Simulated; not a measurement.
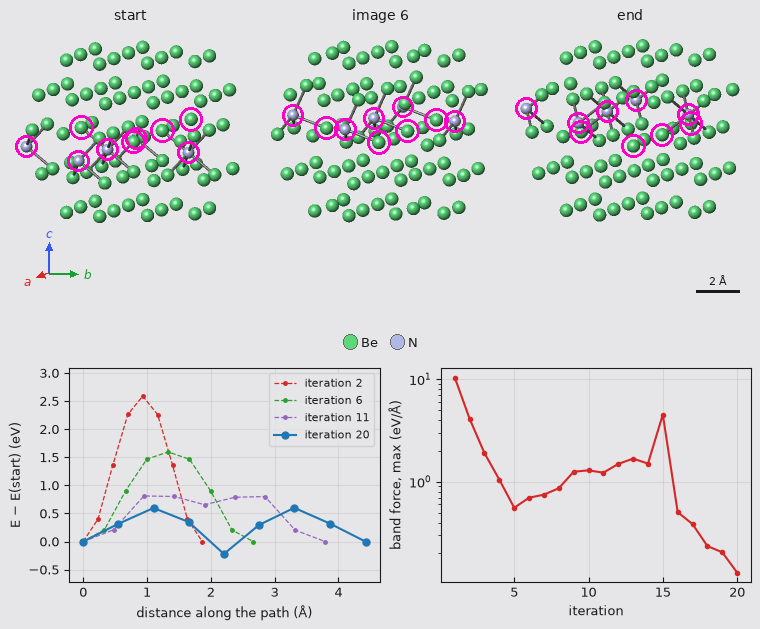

A search for the minimum-energy path of Be with an interstitial N (17 atoms in the cell) by the nudged elastic band. Images are numbered from 0 (start) to 8 (end). The plot follows the band through its iterations. A ball-and-stick model of the atoms within 5.1 Å of the middle of the path, seen slightly off an axis. The atoms that move most are ringed. Bonds to atoms that aren't drawn are left out.

The calculation used an electronic-structure code, DFT PBE-D3(BJ), scalar-relativistic, plane waves, PAW. Run with plane-wave cutoff 420 eV; k-point mesh 5 × 5 × 3; Fermi-Dirac smearing 0.05 eV; 7 movable images; climbing image; force threshold 0.03 eV/Å; iteration limit 20; starting path by straight interpolation.

> Judge this run.

The result isn't final. The band hadn't converged when the run stopped after 20 iterations. The largest component of the band force went from 10 to 0.13 eV/Å. The barrier read from it is provisional, though the highest image hardly moved in the last two iterations. The first iteration put the highest image at 4.71 eV. Relative to the start the highest point is image 6 at +0.60 eV and the end lies at 0.00 eV, but the profile dips to −0.22 eV at image 4 on the way, so there may be more than one step; on an unconverged band the side maxima are provisional.

Limits of the set-up: the periodic images lie only 4.0 Å apart, so the values are limited by the cell's size.

The run took 35 min on 1 thread of Arm Neoverse V1, with other jobs on the host, peak memory 0.87 GiB.
